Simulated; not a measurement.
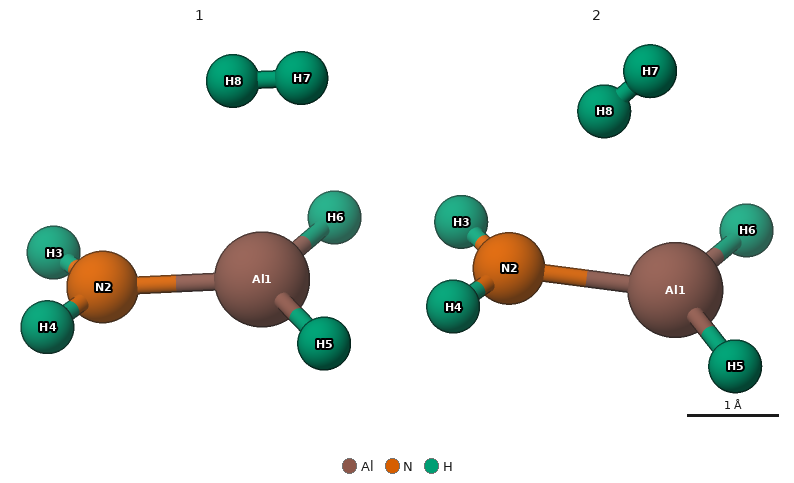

Two geometries of AlNH6, drawn at one scale. One is the start of a relaxation, the other its converged end. A ball-and-stick model, seen at a tilt.

Theory: RKS PBE0/def2-SVP. (no spin polarisation; force threshold 0.03 eV/Å; at most 50 steps)

Which one is relaxed?

Answer. Structure 1 is the relaxed one. The run was meant to prepare an end point of a later path (reaction) calculation, from a guessed geometry; whether the relaxed structure still is that end point isn't judged here. H7 moves most after the best rigid fit: 0.54 Å. By element the largest moves are H 0.54 Å, N 0.27 Å, Al 0.22 Å. Near-neighbour distances that change, for instance: Al1–N2 1.863 → 1.776 Å, H7–H8 0.723 → 0.762 Å, Al1–H5 1.582 → 1.588 Å. After 12 accepted moves (14 points after the start) the energy has fallen by 0.203 eV. Largest force component: 1.7 eV/Å at the start, 0.025 eV/Å at the end. The line search rejected the trial steps at points 4, 7 of the run, counted from 0. The forces were under the threshold at step 8 (counted from 0), but the run went on from there.

Limits of the set-up: the start holds two separate molecules, 2.3 Å apart at their closest, whose relative position is a soft coordinate and is computed without a dispersion correction.

The PBE0/def2-SVP relaxation behind this (8 atoms in its input) took 12 s of wall time on one thread of Intel Xeon 6975P-C (Granite Rapids), with a peak memory of 0.13 GiB. Launch command: `dft run input.yaml --threads 1 --pin off --max-ram 2048MiB --backend cpu --events-out ev --progress --plain --runs-dir out`. The host was shared, and the program was a development build.
